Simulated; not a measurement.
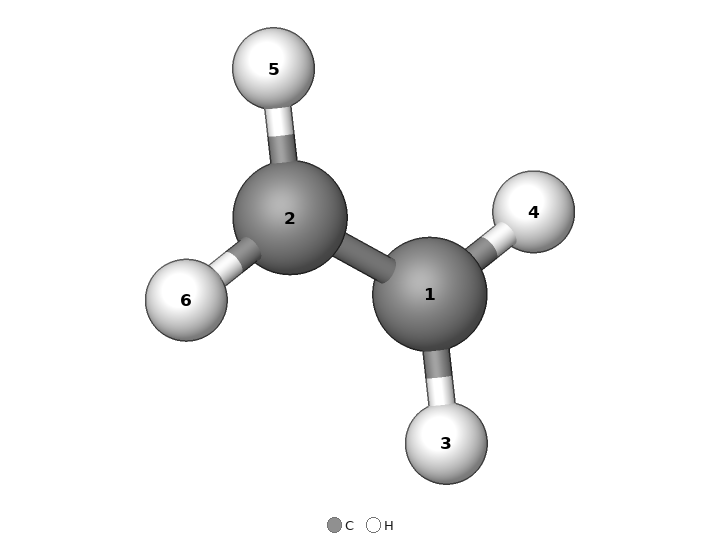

Atoms carry their numbers in the input. Computed geometry: PBE0-D4/def2-TZVP optimisation. No frequency run is at hand to confirm it as a minimum.

What are the angles C2–C1–H3, H3–C1–H4?

```csv
angle,degrees
C2–C1–H3,121.7
H3–C1–H4,116.6
```

Cost: the PBE0-D4/def2-TZVP relaxation behind this (6 atoms in its input) took 2.7 s on 2 threads of Arm Neoverse V1. The host was shared, so the time is rough. The program was a development build.
